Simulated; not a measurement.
# The MoGe2N4 monolayer under a gate

Wanted: Fermi level and gate voltage of the MoGe2N4 monolayer as it is charged.

Method: plane-wave DFT, PBE-D3(BJ), built-in PAW.

## 1. The starting structure

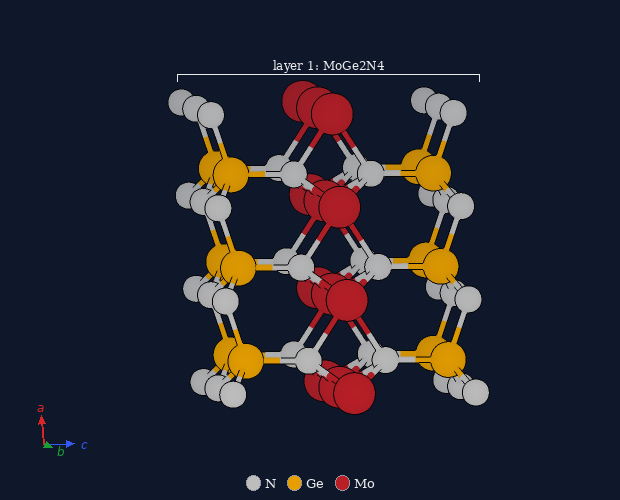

The starting structure, seen from the side, with the c axis across the page (nitrogen light grey, germanium orange, molybdenum red). 3×2×1 cells are drawn. Bonds to atoms that aren't drawn are left out. Some periodic images of atoms are drawn too.

The cell holds 7 atoms: 4 N, 2 Ge and 1 Mo. Its edges and angles: a = 3.020 Å, b = 3.020 Å, c = 45.209 Å, α = 90.0°, β = 90.0°, γ = 120.0°. Vacuum lies along c.

Coordinates:

```xyz
7
Lattice="3.0200 0.0000 0.0000 -1.5100 2.6154 0.0000 0.0000 0.0000 45.2091" Properties=species:S:1:pos:R:3
N     0.0000    0.0000   19.0500
Ge    0.0000    1.7436   19.6378
N     0.0000    1.7436   21.4778
Mo    0.0000    0.0000   22.6045
N     0.0000    1.7436   23.7313
Ge    0.0000    1.7436   25.5713
N     0.0000    0.0000   26.1591
```

## 2. Relaxation

The starting cell is a guess, so the in-plane lattice and the atoms are relaxed first, with the slab cut off from its images along the normal.

File input.yaml:

```yaml
crystal:
  lattice:
    - [3.02, 0.0, 0.0]
    - [-1.51, 2.6153967194, 0.0]
    - [0.0, 0.0, 45.209096681]
  atoms:
    - { symbol: "N", position: [0.0, 0.0, 0.4213753735] }
    - { symbol: Ge, position: [0.3333333333, 0.6666666667, 0.4343763881] }
    - { symbol: "N", position: [0.3333333333, 0.6666666667, 0.4750761617] }
    - { symbol: Mo, position: [0.0, 0.0, 0.5] }
    - { symbol: "N", position: [0.3333333333, 0.6666666667, 0.5249238383] }
    - { symbol: Ge, position: [0.3333333333, 0.6666666667, 0.5656236119] }
    - { symbol: "N", position: [0.0, 0.0, 0.5786246265] }
  periodic: [true, true, false]
kpoints:
  mp_grid: { grid: [12, 12, 1] }
hamiltonian:
  xc: pbe
  dispersion: d3bj
scf:
  occupations: { method: fermi_dirac, width: 0.05 }
  convergence: { dr2_threshold: 1.0e-09 }
relax:
  f_tol: 0.004
  max_steps: 90
  cell: {}
output:
  write_potential: true
  write_density: true
  volumetric_format: npy
```

Command:

```console
dft run input.yaml --threads 4 --pin off --max-ram 16384MiB --backend cpu --events-out ev --progress --plain --runs-dir out
```

Numbers of over 12 decimals in the logs are rounded to 6 here.

The program printed:

```text
Warning: relax.cell: scf.convergence.dr2_threshold = 1e-9 eV is looser than the 2.39135404493e-10 eV advised for a relaxation that steers and ends on the stress (1e-10 eV for each atom of the cell: 7, times the square of relax.cell.stress_2d_tol = 0.05 N/m over 17.1 Å (the atoms' height at the walk's start and 5 Å past either face), 2.922e-2 GPa, over a crystal's default 0.05). What an SCF threshold leaves in a stress goes as its square root, and in the free energy as the threshold itself, and one threshold admits the most on a small cell: [figures from the program's tests cut] Set scf.convergence.dr2_threshold to 2.39135404493e-10 eV or tighter. [rest of the remark cut]
Engine: dft, aarch64-unknown-linux-gnu
Pseudopotentials: kind: paw
Pseudopotential: N, paw, valence charge 5, recommended cutoff 420 eV (normal), N.paw
Pseudopotential: Ge, paw, valence charge 14, recommended cutoff 420 eV (normal), Ge.paw
Pseudopotential: Mo, paw, valence charge 14, recommended cutoff 420 eV (normal), Mo.paw
Functional definition: PBE
  parameter kappa = 0.804
  parameter beta = 0.066725
  exchange = pbe_x(kappa = kappa, mu = beta*pi^2/3)
  correlation = pbe_c(beta = beta)
Crystal: 7 atoms, lattice volume = 357.084 Å³
Basis set: ecut = 420 eV, 6859 PW (Γ), exchange–correlation on 48×48×640 points (8 copies of the dense FFT grid, shifted against one another)
Bands: 38, of which v1, the nominal top of the filled ones, is band 31 counted from 1 (30 counted from 0)
Symmetry: 12 space group operations
Space group: P-6m2 (ITA 187), of the structure as read, at distance tolerance 7.1e-5 Å
k-points: 19 of 144 (time reversal used)
Non-local potential: N, projectors of the file, l = 0: 2, l = 1: 2, l = 2: 1
Non-local potential: Ge, projectors of the file, l = 0: 2, l = 1: 2, l = 2: 3, l = 3: 1
Non-local potential: Mo, projectors of the file, l = 0: 3, l = 1: 2, l = 2: 2, l = 3: 1
PAW form: soft (Blöchl's): semilocal exchange-correlation on the pseudo side does not see the compensation charge
PAW one-centre angular grid: N, 110 points (default); XC on 64 Gauss nodes
PAW one-centre angular grid: Ge, 590 points (default); XC on 64 Gauss nodes
PAW one-centre angular grid: Mo, 590 points (default); XC on 64 Gauss nodes
Initial density: superposition of atomic densities (neutral atoms: chi_scale 0, normalization atom), corrected by the library's trained network
Initial wavefunctions: pseudopotential atomic-orbital guess
Functional: x = pbe(κ = 0.804, μ = 0.219515), c = pbe(β = 0.066725)
SCF iter   1: F=—  HF=-15084.774214 eV  |F-HF|=—  |Δ(HF+E_count)|=         —  Δρ=3.19e-3  dr2=3.76e-2  ethr=1.77e-3  ⟨swp⟩=13.0  Hψ=4846  notcnv=0  defer=3
preconditioner: auto → Resta (q_TF=auto, 2.038 Å⁻¹)  ε∞=1.6  [insulator: Δε(μ)=0.577 eV  Ē_g=17.966 eV  σ=0.050 eV  W_gap=0.99  n_scr=28 (ndim 8)  ℏωp=14.4 eV  f_vac=0.772  D(μ)=0.01/eV (n_scr^D=0)  ε∞_Penn≈1.6  vacuum switching on, ρ_ref=2.3e-2 e/Å³]
SCF iter   2: F=—  HF=-15084.779212 eV  |F-HF|=—  |Δ(HF+E_count)|=   5.00e-3  Δρ=2.33e-3  dr2=2.99e-2  ethr=6.07e-5  ⟨swp⟩=3.9  Hψ=2167  notcnv=0  defer=31
SCF iter   3: F=—  HF=-15084.775260 eV  |F-HF|=—  |Δ(HF+E_count)|=   3.95e-3  Δρ=1.17e-3  dr2=1.91e-3  ethr=4.82e-5  ⟨swp⟩=2.9  Hψ=1221  notcnv=0  defer=31
SCF iter   4: F=—  HF=-15084.776711 eV  |F-HF|=—  |Δ(HF+E_count)|=   1.45e-3  Δρ=3.51e-4  dr2=1.77e-4  ethr=3.08e-6  ⟨swp⟩=3.8  Hψ=1747  notcnv=0  defer=31
SCF iter   5: F=—  HF=-15084.776865 eV  |F-HF|=—  |Δ(HF+E_count)|=   1.54e-4  Δρ=1.17e-4  dr2=4.43e-5  ethr=2.86e-7  ⟨swp⟩=3.5  Hψ=1747  notcnv=0  defer=31
SCF iter   6: F=—  HF=-15084.776916 eV  |F-HF|=—  |Δ(HF+E_count)|=   5.07e-5  Δρ=4.04e-5  dr2=4.66e-6  ethr=7.15e-8  ⟨swp⟩=3.0  Hψ=1287  notcnv=0  defer=31
SCF iter   7: F=—  HF=-15084.776991 eV  |F-HF|=—  |Δ(HF+E_count)|=   7.57e-5  Δρ=1.56e-5  dr2=4.02e-7  ethr=7.51e-9  ⟨swp⟩=3.3  Hψ=1488  notcnv=0  defer=31
SCF iter   8: F=—  HF=-15084.776992 eV  |F-HF|=—  |Δ(HF+E_count)|=   4.03e-7  Δρ=4.15e-6  dr2=3.03e-8  ethr=6.48e-10  ⟨swp⟩=3.8  Hψ=1620  notcnv=0  defer=31
SCF iter   9: F=—  HF=-15084.776992 eV  |F-HF|=—  |Δ(HF+E_count)|=   6.02e-8  Δρ=1.10e-6  dr2=1.97e-9  ethr=4.89e-11  ⟨swp⟩=3.6  Hψ=1690  notcnv=0  defer=31
SCF iter  10: F=-15084.776992 eV  HF=-15084.776992 eV  |F-HF|=1.04e-10  |Δ(HF+E_count)|=   1.23e-8  Δρ=2.69e-7  dr2=1.17e-10  ethr=1.61e-12  ⟨swp⟩=13.1  Hψ=6029  notcnv=0
SCF 1 converged in 10 iterations: F = -15084.776992 eV  dr2 = 1.17e-10
  greatest PAW one-centre occupation: 0.999 electrons in one spin orbital (limit 2), on the Ge atom at site 5 (counted from 0), in its partial waves of l = 2
relax step   1: F+E_penalty+E_count = -15084.77699174 eV  Δ(F+E_penalty+E_count) = +0.000e0 eV  max|allowed force component| = 1.458e0 eV/Å  Δτ_max = 0.0000 Å  P = +0.391 N/m  Ω = 357.084 Å³  fix = [c, alpha, beta]  reactions: c +0.000 N/m  (10 SCF iters, accepted)
Crystal: 7 atoms, lattice volume = 348.067 Å³
Basis set: ecut = 420 eV, 6631 PW (Γ), exchange–correlation on 48×48×640 points (8 copies of the dense FFT grid, shifted against one another)
Initial density: handed on by an earlier stage of this run
Initial wavefunctions: those handed on with the density
iter 1 solved again at ethr=7.91e-4 eV; its pass at ethr=3.10e-3 eV (dr2=4.90e-1 eV) is discarded
SCF iter   1: F=—  HF=-15085.136781 eV  |F-HF|=—  |Δ(HF+E_count)|=         —  Δρ=1.57e-2  dr2=4.92e-1  ethr=7.91e-4  ⟨swp⟩=2.3  Hψ=5593  notcnv=0
preconditioner: auto → Resta (q_TF=auto, 2.047 Å⁻¹)  ε∞=1.7  [insulator: Δε(μ)=1.566 eV  Ē_g=17.820 eV  σ=0.050 eV  W_gap=1.00  n_scr=28 (ndim 8)  ℏωp=14.6 eV  f_vac=0.762  D(μ)=0.00/eV (n_scr^D=0)  ε∞_Penn≈1.7  vacuum switching on, ρ_ref=2.3e-2 e/Å³]
SCF iter   2: F=—  HF=-15085.043466 eV  |F-HF|=—  |Δ(HF+E_count)|=   9.33e-2  Δρ=7.60e-3  dr2=1.58e-1  ethr=7.91e-4  ⟨swp⟩=3.9  Hψ=1513  notcnv=0  defer=3
SCF iter   3: F=—  HF=-15085.053305 eV  |F-HF|=—  |Δ(HF+E_count)|=   9.84e-3  Δρ=5.97e-3  dr2=2.16e-1  ethr=2.54e-4  ⟨swp⟩=4.8  Hψ=1618  notcnv=0  defer=34
SCF iter   4: F=—  HF=-15085.023589 eV  |F-HF|=—  |Δ(HF+E_count)|=   2.97e-2  Δρ=1.32e-3  dr2=2.32e-3  ethr=2.54e-4  ⟨swp⟩=3.8  Hψ=1255  notcnv=0  defer=34
SCF iter   5: F=—  HF=-15085.024349 eV  |F-HF|=—  |Δ(HF+E_count)|=   7.60e-4  Δρ=3.07e-4  dr2=2.09e-4  ethr=3.75e-6  ⟨swp⟩=3.3  Hψ=1699  notcnv=0  defer=34
SCF iter   6: F=—  HF=-15085.024369 eV  |F-HF|=—  |Δ(HF+E_count)|=   2.00e-5  Δρ=1.48e-4  dr2=1.16e-4  ethr=3.37e-7  ⟨swp⟩=3.5  Hψ=1644  notcnv=0  defer=34
SCF iter   7: F=—  HF=-15085.024333 eV  |F-HF|=—  |Δ(HF+E_count)|=   3.66e-5  Δρ=5.31e-5  dr2=1.14e-5  ethr=1.87e-7  ⟨swp⟩=3.5  Hψ=1633  notcnv=0  defer=34
[...]
SCF iter  10: F=-15085.048080 eV  HF=-15085.048080 eV  |F-HF|=5.07e-10  |Δ(HF+E_count)|=  2.60e-10  Δρ=1.87e-7  dr2=1.09e-10  ethr=1.61e-12  ⟨swp⟩=12.4  Hψ=6061  notcnv=0
SCF 3 converged in 10 iterations: F = -15085.048080 eV  dr2 = 1.09e-10
relax step   3: F+E_penalty+E_count = -15085.04808006 eV  Δ(F+E_penalty+E_count) = -2.366e-2 eV  max|allowed force component| = 2.703e-1 eV/Å  Δτ_max = 0.0328 Å  P = +0.845 N/m  Ω = 350.876 Å³  energy of the carried Pulay correction = +4.130e-3 eV  fix = [c, alpha, beta]  reactions: c +0.000 N/m  (10 SCF iters, accepted)
[...]
relax step   4: F+E_penalty+E_count = -15085.05032709 eV  Δ(F+E_penalty+E_count) = -2.247e-3 eV  max|allowed force component| = 1.060e-1 eV/Å  Δτ_max = 0.0193 Å  P = +0.049 N/m  Ω = 351.505 Å³  energy of the carried Pulay correction = +3.709e-3 eV  fix = [c, alpha, beta]  reactions: c +0.000 N/m  (10 SCF iters, accepted)
[...]
relax step   5: F+E_penalty+E_count = -15085.05054279 eV  Δ(F+E_penalty+E_count) = -2.157e-4 eV  max|allowed force component| = 2.336e-2 eV/Å  Δτ_max = 0.0092 Å  P = -0.378 N/m  Ω = 352.107 Å³  energy of the carried Pulay correction = +3.306e-3 eV  fix = [c, alpha, beta]  reactions: c -0.000 N/m  (9 SCF iters, accepted)
[...]
relax step   6: F+E_penalty+E_count = -15085.05092649 eV  Δ(F+E_penalty+E_count) = -3.837e-4 eV  max|allowed force component| = 1.114e-3 eV/Å  Δτ_max = 0.0006 Å  P = -0.010 N/m  Ω = 351.713 Å³  energy of the carried Pulay correction = +3.569e-3 eV  fix = [c, alpha, beta]  reactions: c -0.000 N/m  (7 SCF iters, accepted)
[...]
relax step   7: F+E_penalty+E_count = -15085.04765125 eV  Δ(F+E_penalty+E_count) = +3.275e-3 eV  max|allowed force component| = 1.095e-3 eV/Å  Δτ_max = 0.0000 Å  P = -0.084 N/m  Ω = 351.713 Å³  fix = [c, alpha, beta]  reactions: c -0.000 N/m  stress off target by 8.43e-2 N/m on what of the cell is left free  SCF on the basis re-selected at this cell (its energy is not comparable with the rows above)  (6 SCF iters)
[...]
relax step   8: F+E_penalty+E_count = -15085.04772345 eV  Δ(F+E_penalty+E_count) = -7.220e-5 eV  max|allowed force component| = 1.896e-4 eV/Å  Δτ_max = 0.0002 Å  P = +0.000 N/m  Ω = 351.615 Å³  energy of the carried Pulay correction = +6.641e-5 eV  fix = [c, alpha, beta]  reactions: c +0.000 N/m  (6 SCF iters, accepted)
iter 1 solved again at ethr=7.41e-8 eV; its pass at ethr=3.10e-3 eV (dr2=4.59e-5 eV) is discarded
SCF iter   1: F=—  HF=-15085.047513 eV  |F-HF|=—  |Δ(HF+E_count)|=         —  Δρ=1.59e-6  dr2=2.94e-9  ethr=7.41e-8  ⟨swp⟩=7.3  Hψ=9224  notcnv=0
eigensolver tolerance schedule: the retry pair's looser diagonalisation over-reported the residual by 15607.35 of it (diagonalisation noise at 0.60 of the residual, at the tolerance the schedule requests for it); recorded, not acted on — ethr = c·dr2/N_el stays at c = 1.0e-1
SCF iter   2: F=—  HF=-15085.047610 eV  |F-HF|=—  |Δ(HF+E_count)|=   9.67e-5  Δρ=9.30e-7  dr2=6.69e-9  ethr=4.75e-12  ⟨swp⟩=6.9  Hψ=3280  notcnv=0
SCF iter   3: F=-15085.047610 eV  HF=-15085.047610 eV  |F-HF|=4.73e-11  |Δ(HF+E_count)|=  6.33e-10  Δρ=5.92e-7  dr2=4.48e-10  ethr=1.61e-12  ⟨swp⟩=18.1  Hψ=7242  notcnv=0
SCF 9 converged in 3 iterations: F = -15085.047610 eV  dr2 = 4.48e-10
  greatest PAW one-centre occupation: 0.999 electrons in one spin orbital (limit 2), on the Ge atom at site 1 (counted from 0), in its partial waves of l = 2
relax step   9: F+E_penalty+E_count = -15085.04760965 eV  Δ(F+E_penalty+E_count) = +1.138e-4 eV  max|allowed force component| = 1.737e-4 eV/Å  Δτ_max = 0.0000 Å  P = -0.001 N/m  Ω = 351.615 Å³  fix = [c, alpha, beta]  reactions: c -0.000 N/m  stress off target by 1.11e-3 N/m on what of the cell is left free  SCF on the basis re-selected at this cell (its energy is not comparable with the rows above)  (3 SCF iters)
basis re-selected at this cell: Δ(F+E_penalty+E_count) = +1.138e-4 eV, ΔP = -0.001 N/m vs the last step (what re-selecting the basis moved, of the pressure what is left beyond the Pulay correction that the steps carried, after the strain that the cell walked since its last selection, with what the two solves' SCF thresholds leave and, on support functions, any second-order correction that the steps lacked; it is no m [...]
WARN: The output density's exchange-correlation potential varies sharply where the density is thin. Do not read a vacuum level from v_tot or v_xc, or from such a field of the output density. On a cell that repeats whose density bears no net charge and no dipole along the vacuum's axis use v_es (v_loc + v_h of the components); under efield.dipole_correction with no amplitude use v_es + v_field, which holds any externa [...]
SCF converged after 3 iterations
Free energy (F): -15085.047610 eV
Harris-Foulkes:  -15085.047610 eV  (|F-HF|=4.73e-11)
Internal energy: -15085.047609 eV  (E = F + TS)
E sigma→0 (E₀):  -15085.047610 eV
Entropy (-TS):   -0.000000 eV (-0.000 meV/atom)
Fermi energy:    -5.028860 eV
--- Per-component energies (eV) ---
  E_band       = -1439.491860
  E_kinetic    = 1187.305269
  E_local      = -375377.935066  (includes V_loc(G=0)·N_el)
  E_nonlocal   = 1170.743635
  E_hartree    = 186551.200847
  E_xc         = -574.587723
  E_vxc        = -663.729767  (∫ρ·V_xc dr)
  E_paw        = -7757.290705  (= ΣΔE_a)
  E_vpaw       = -858.279113  (= ΣTr[D̂ρ^β])
  E_aug_tail   = 0.001083  (compensation charges beyond the density's cutoff)
  E_ewald      = 179717.224885
  E_disp       = -1.709835  (pairwise vdW)
  E_smearing   = -0.000000  (= −TS)
  E_closure    = 0.000000  (closes the sum)
  Σ components = -15085.047610   (vs F -15085.047610, Δ=0.00e0)
--- Forces (eV/Å), atoms counted from 1 ---
  atom   1  N     -0.00000000    -0.00000000    -0.00003764
  atom   2  Ge     0.00000000     0.00000000     0.00017370
  atom   3  N      0.00000000    -0.00000000    -0.00010561
  atom   4  Mo     0.00000000    -0.00000000     0.00000000
  atom   5  N      0.00000000    -0.00000000     0.00010561
  atom   6  Ge     0.00000000     0.00000000    -0.00017370
  atom   7  N     -0.00000000    -0.00000000     0.00003764
  max |Σ_I F_I| component: 1.30e-15 eV/Å
--- 2D stress c σ (N/m, compression-positive) ---
       -0.001115       0.000000       0.000000
        0.000000      -0.001115       0.000000
        0.000000       0.000000       0.000000
  P = ½ c Tr σ = -0.0011 N/m
--- Band table (eV; the first three rows and the last of 19) ---
  k-point 0: bands = [... 27 lower, -8.1502, -8.1502, -7.5067, -5.7251, -3.4140, -3.3110, -2.8214, -2.8214, ... 3 higher]
  k-point 1: bands = [... 27 lower, -8.3992, -8.2735, -7.3661, -5.6739, -3.5205, -3.3115, -2.8087, -2.6348, ... 3 higher]
  k-point 2: bands = [... 27 lower, -8.6269, -8.5887, -7.4085, -5.9883, -3.5512, -3.2618, -2.9154, -2.1725, ... 3 higher]
  k-point 18: bands = [... 27 lower, -9.3205, -7.9143, -7.3696, -6.2574, -4.4422, -2.4002, -2.1035, -1.6448, ... 3 higher]
  the weakly bound empty levels are not read free of the cell's end (no_gap_told)
--- Relaxed structure (7 steps of the walk, 7 accepted, 2 SCFs on fresh bases) ---
  F+E_penalty+E_count = -15085.04760965 eV   max|allowed force component| = 1.737e-4 eV/Å   (the final SCF, on the basis selected at the relaxed cell)
  cell:  # Å, volume = 351.6148 Å³
    - [2.996783, 0.0, 0.0]
    - [-1.498392, 2.595290, 0.0]
    - [0.0, 0.0, 45.209096681]
  atoms:
    - { symbol: N, position: [1.057355261855499e-17, -5.1357255561990634e-17, 0.417551] }
    - { symbol: Ge, position: [0.333333, 0.666667, 0.431663] }
    - { symbol: N, position: [0.333333, 0.666667, 0.473145] }
    - { symbol: Mo, position: [1.0573552618554987e-17, -5.135725556199064e-17, 0.500000] }
    - { symbol: N, position: [0.333333, 0.666667, 0.526855] }
    - { symbol: Ge, position: [0.333333, 0.666667, 0.568337] }
    - { symbol: N, position: [1.0573552618554987e-17, -5.135725556199064e-17, 0.582449] }
```

It took 68 s on 4 threads of Arm Neoverse V1, shared host; peak memory 0.8 GiB.

Step by step:

```tsv
step	energy less that of the first step (eV)	largest force component (eV/Å)	volume (Å³)
1	0.0000	1.4578	357.08
2	-0.2474	0.7994	348.07
3	-0.2711	0.2703	350.88
4	-0.2733	0.1060	351.51
5	-0.2736	0.0234	352.11
6	-0.2739	0.0011	351.71
7*	-0.2707	0.0011	351.71
8	-0.2707	0.0002	351.61
9*	-0.2706	0.0002	351.61
```

Relaxation steps marked * repeat the geometry before them on a plane-wave basis chosen anew for their cell, so energy and pressure can jump there.

Forces are held to the 12 operations that the run works with; a distortion that breaks them can't arise in this run.

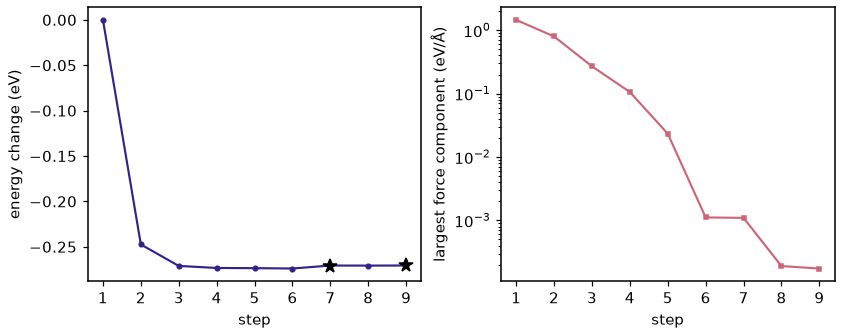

Energy and largest force along the relaxation. Stars mark steps on a basis chosen anew.

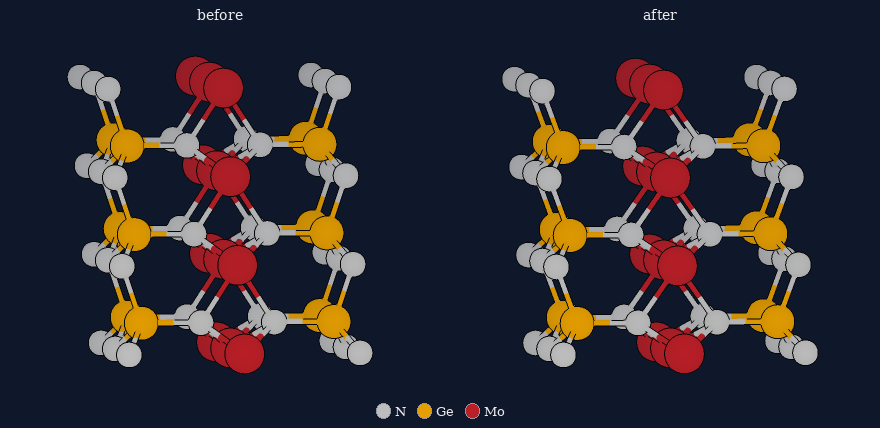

Before and after, at one scale. Bonds to atoms that aren't drawn are left out.

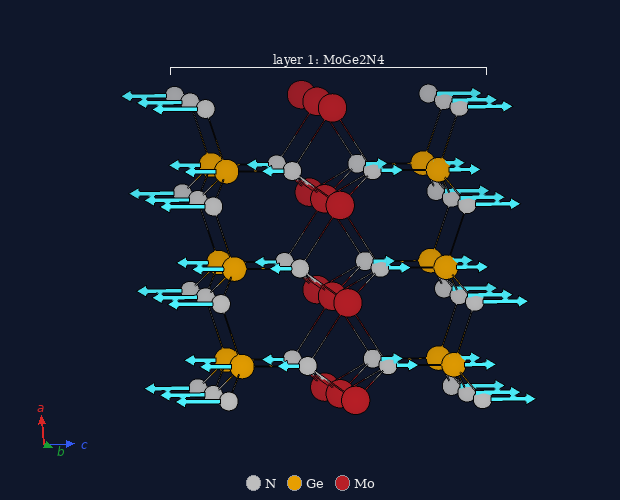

Displacements in the relaxation, exaggerated, measured against the changing cell; the longest in the cell stands for 0.17 Å. Bonds to atoms that aren't drawn are left out. 3×2×1 cells are drawn. Some periodic images of atoms are drawn too.

```tsv
cell as run	before	after	change
a (Å)	3.020	2.997	-0.8 %
b (Å)	3.020	2.997	-0.8 %
```

The atoms that moved most (Å, along periodic axes as changes of fractional coordinates times the final cell, across vacuum about the mean position):

```tsv
atom	dx	dy	dz	length
N1	0.000	0.000	-0.173	0.173
N7	0.000	0.000	0.173	0.173
Ge2	0.000	0.000	-0.123	0.123
Ge6	0.000	0.000	0.123	0.123
N5	0.000	0.000	0.087	0.087
N3	0.000	0.000	-0.087	0.087
```

The relaxed structure:

```cif
data_structure
_symmetry_space_group_name_H-M 'P 1'
_symmetry_Int_Tables_number 1
_cell_length_a 2.9968
_cell_length_b 2.9968
_cell_length_c 45.2091
_cell_angle_alpha 90.000
_cell_angle_beta 90.000
_cell_angle_gamma 120.000
_cell_volume 351.61
loop_
_atom_site_label
_atom_site_type_symbol
_atom_site_fract_x
_atom_site_fract_y
_atom_site_fract_z
_atom_site_occupancy
N1 N 0.00000 0.00000 0.41755 1
Ge2 Ge 0.33333 0.66667 0.43166 1
N3 N 0.33333 0.66667 0.47314 1
Mo4 Mo 0.00000 0.00000 0.50000 1
N5 N 0.33333 0.66667 0.52686 1
Ge6 Ge 0.33333 0.66667 0.56834 1
N7 N 0.00000 0.00000 0.58245 1
```

The lattice constant a goes from 3.020 to 2.997 Å.

(Continued in part 2 of 4.)

[Logs are printed without paths, hosts, clocks, repeated set-up lines and the standing remarks that a program may print on its own settings, such as how far it seeks lower states.]

[Hosts, paths, dates, database ids (printed as entryN), source tags and the programs' standing remarks are cut or masked in the printed files.]

[Maps of the electrostatic potential energy from the program leave out the sawtooth potential of an applied field or a dipole correction, so their vacuum need not be flat; planar profiles and work functions include it.]
